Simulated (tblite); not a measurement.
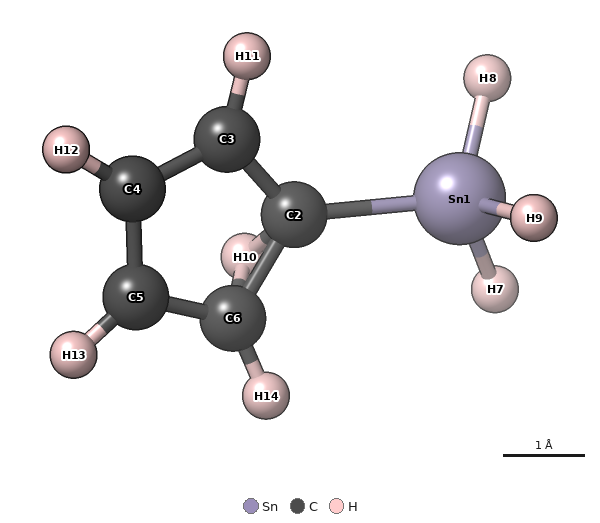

Figure 1. The starting structure (ball-and-stick view, seen at a tilt; atoms are numbered from 1 in the order of the input). Sticks mark near contacts. Bond lengths as drawn: C–C 1.38 to 1.50 Å, C–H 1.07 to 1.28 Å, C–Sn 2.11 Å and H–Sn 1.65 to 1.66 Å.

Saddle-point search, with input and output: C$_{5}$H$_{8}$Sn

System: C$_{5}$H$_{8}$Sn.
Method: GFN2-xTB saddle search (eigenvector following) and harmonic vibrations, gas phase (tblite 0.8.0).

## Input file
```
{"job": {"xc": "GFN2-xTB", "basis": "xTB", "kind": "saddle"}, "charge": 0, "multiplicity": 1}
Sn     2.223718     0.666367    -0.400654
C      0.205866     0.076518    -0.176451
C     -0.941357     0.844611    -0.426980
C     -2.040002     0.221166     0.134180
C     -1.645722    -0.946684     0.774771
C     -0.273634    -1.108513     0.610785
H      3.191761    -0.683383    -0.451485
H      2.450244     1.511579    -1.806781
H      2.724360     1.612142     0.860999
H      0.026589    -1.106274    -0.633220
H     -0.946063     1.767046    -0.978257
H     -3.050254     0.583532     0.076101
H     -2.290262    -1.627085     1.300177
H      0.364757    -1.811021     1.116815
```

The first line tells a small driver script what to run in tblite; the rest is the geometry in Å.

Command:
```bash
OMP_NUM_THREADS=1 python <driver script> task.json out
```

## Output
```
step      E/eV     max force
  0    -456.11454   0.0370
  1    -456.11491   0.0283
  2    -456.11498   0.0050
  3    -456.11500   0.0000
lowest wavenumbers (cm-1): -1119.4 61.3 146.8 161.1 286.2 429.9
```

## Trajectory as extended XYZ (Å, eV, eV/Å), 4 frames, from step=0 to step=3
```
14
Properties=species:S:1:pos:R:3:forces:R:3 step=0 energy=-456.11454
Sn    2.2237    0.6664   -0.4007   -0.0230  -0.0150   0.0000
C     0.2059    0.0765   -0.1765    0.0170   0.0240   0.0050
C    -0.9414    0.8446   -0.4270    0.0190   0.0050   0.0050
C    -2.0400    0.2212    0.1342   -0.0010  -0.0040  -0.0180
C    -1.6457   -0.9467    0.7748    0.0040   0.0040   0.0050
C    -0.2736   -1.1085    0.6108    0.0200   0.0030  -0.0310
H     3.1918   -0.6834   -0.4515    0.0030   0.0010   0.0110
H     2.4502    1.5116   -1.8068   -0.0100   0.0100   0.0040
H     2.7244    1.6121    0.8610    0.0110  -0.0030  -0.0060
H     0.0266   -1.1063   -0.6332   -0.0010  -0.0210   0.0090
H    -0.9461    1.7670   -0.9783   -0.0100  -0.0020  -0.0010
H    -3.0503    0.5835    0.0761   -0.0200   0.0060   0.0050
H    -2.2903   -1.6271    1.3002   -0.0110   0.0010   0.0080
H     0.3648   -1.8110    1.1168    0.0020  -0.0070   0.0040
14
Properties=species:S:1:pos:R:3:forces:R:3 step=1 energy=-456.11491
Sn    2.2230    0.6643   -0.4002    0.0200   0.0110  -0.0080
C     0.2081    0.0695   -0.1777   -0.0080  -0.0050   0.0010
C    -0.9395    0.8312   -0.4501    0.0020  -0.0030   0.0010
C    -2.0403    0.2175    0.1170    0.0050  -0.0090   0.0050
C    -1.6469   -0.9358    0.7857   -0.0030   0.0090  -0.0050
C    -0.2740   -1.0992    0.6321   -0.0010   0.0060  -0.0030
H     3.1940   -0.6806   -0.5335   -0.0100   0.0170   0.0020
H     2.4145    1.5880   -1.7638   -0.0010  -0.0150   0.0240
H     2.7542    1.5429    0.8998   -0.0050  -0.0110  -0.0170
H     0.0352   -1.1196   -0.6129    0.0000   0.0020   0.0010
H    -0.9445    1.7416   -1.0216    0.0010  -0.0080   0.0050
H    -3.0515    0.5771    0.0478    0.0020  -0.0020   0.0010
H    -2.2944   -1.6045    1.3231    0.0020   0.0040  -0.0030
H     0.3620   -1.7924    1.1544   -0.0030   0.0040  -0.0030
14
Properties=species:S:1:pos:R:3:forces:R:3 step=2 energy=-456.11498
Sn    2.2230    0.6646   -0.4001   -0.0040  -0.0020   0.0010
C     0.2079    0.0704   -0.1774    0.0020   0.0010   0.0000
C    -0.9394    0.8342   -0.4442   -0.0010   0.0010   0.0000
C    -2.0400    0.2185    0.1210   -0.0010   0.0010  -0.0010
C    -1.6467   -0.9384    0.7828    0.0000  -0.0020   0.0010
C    -0.2742   -1.1019    0.6265    0.0000  -0.0010   0.0010
H     3.1943   -0.6790   -0.5112    0.0020  -0.0030  -0.0010
H     2.4208    1.5683   -1.7726    0.0000   0.0030  -0.0040
H     2.7483    1.5602    0.8874    0.0010   0.0020   0.0040
H     0.0335   -1.1161   -0.6186    0.0000  -0.0010   0.0000
H    -0.9443    1.7474   -1.0106    0.0000   0.0010  -0.0010
H    -3.0509    0.5792    0.0553   -0.0010   0.0000   0.0000
H    -2.2941   -1.6092    1.3175    0.0000   0.0000   0.0000
H     0.3619   -1.7982    1.1442    0.0010  -0.0010   0.0010
14
Properties=species:S:1:pos:R:3:forces:R:3 step=3 energy=-456.11500
Sn    2.2230    0.6644   -0.4003    0.0000   0.0000   0.0000
C     0.2081    0.0696   -0.1776    0.0000   0.0000   0.0000
C    -0.9393    0.8320   -0.4482    0.0000   0.0000   0.0000
C    -2.0401    0.2178    0.1183    0.0000   0.0000   0.0000
C    -1.6469   -0.9365    0.7847    0.0000   0.0000   0.0000
C    -0.2742   -1.1000    0.6302    0.0000   0.0000   0.0000
H     3.1941   -0.6785   -0.5264    0.0000   0.0000   0.0000
H     2.4165    1.5809   -1.7652    0.0000   0.0000   0.0000
H     2.7522    1.5479    0.8945    0.0000   0.0000   0.0000
H     0.0346   -1.1186   -0.6147    0.0000   0.0000   0.0000
H    -0.9441    1.7431   -1.0179    0.0000   0.0000   0.0000
H    -3.0511    0.5779    0.0504    0.0000   0.0000   0.0000
H    -2.2945   -1.6057    1.3212    0.0000   0.0000   0.0000
H     0.3618   -1.7942    1.1510    0.0000   0.0000   0.0000
```

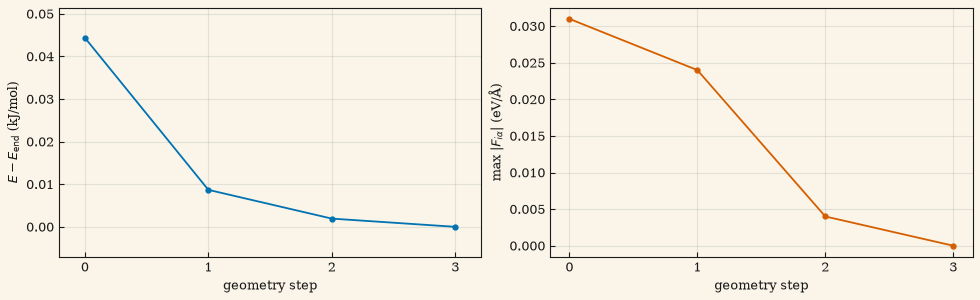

Figure 2. Progress of the saddle-point search, step by step (steps are counted from 0).

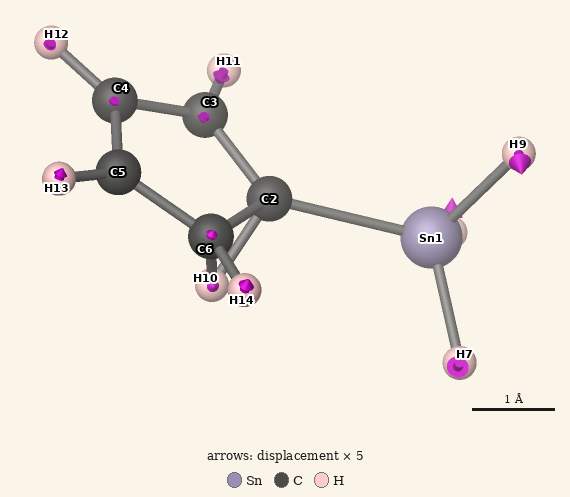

Figure 3. The starting structure with the displacements as pink arrows, magnified 5 times (ball-and-stick view, seen at a tilt). The two geometries are laid on each other by the best rigid fit. H8 moves most after the best rigid fit: 0.088 Å. By element the largest moves are H 0.088 Å, C 0.025 Å, Sn 0.002 Å. Over 3 geometry steps the energy falls by 0.04 kJ/mol. The largest force component goes from 0.031 to under 0.0001 eV/Å. (Atoms are counted from 1 in the order of the input.)

## Results in brief

| quantity | value |
| --- | --- |
| outcome | converged |
| total energy | −456.1150 eV |
| point group | C1 |
| hardware | 1 CPU thread, shared host |
| wall time | 1.6 s |
| peak memory | 0.2 GiB |

Hardware used: one thread of Arm Neoverse V2. The machine was shared with other jobs.
